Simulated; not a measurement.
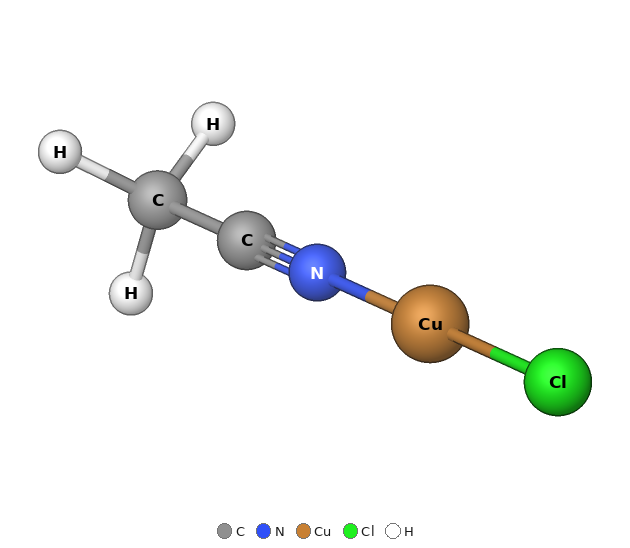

The picture shows the input geometry.

Input:

```yaml
crystal:
  periodic: [false, false, false]
  atoms:
    - {symbol: C, position_ang: [-0.773227, -1.548359, 0.063687]}
    - {symbol: C, position_ang: [-0.128386, -0.258923, 0.008324]}
    - {symbol: N, position_ang: [0.383642, 0.765609, -0.034981]}
    - {symbol: Cu, position_ang: [1.202643, 2.407479, -0.100017]}
    - {symbol: Cl, position_ang: [2.130870, 4.270548, -0.170951]}
    - {symbol: H, position_ang: [-1.432015, -1.595027, 0.932484]}
    - {symbol: H, position_ang: [-0.020924, -2.334990, 0.142534]}
    - {symbol: H, position_ang: [-1.362612, -1.706348, -0.841090]}
basis:
  gaussian: {orbitals: "6-31G*"}
hamiltonian: {xc: {name: r2SCAN}}
correlation: {method: rpa}
md: {timestep: 0.5 fs, n_steps: 50, ensemble: nvt_nose_hoover, temperature: 1000, initial_velocities: maxwell_boltzmann, seed: 284}
```

It was started with:

```sh
dft run in.yaml --threads 4 --pin off --events-out ev --progress --plain --max-ram 10444MiB
```

What the program printed:

```
Error: forces are implemented only for Hartree–Fock and Kohn–Sham states of molecules, for MP2, coupled cluster and FCI on these and for active spaces without a correction or with SC-NEVPT2: ask for no forces
```

The input was rejected before any iteration.

Cost: the run behind this (8 atoms in its input) lasted 0.05 s of wall time on 4 threads of Arm Neoverse V1. The host was shared, and the program was a development build.
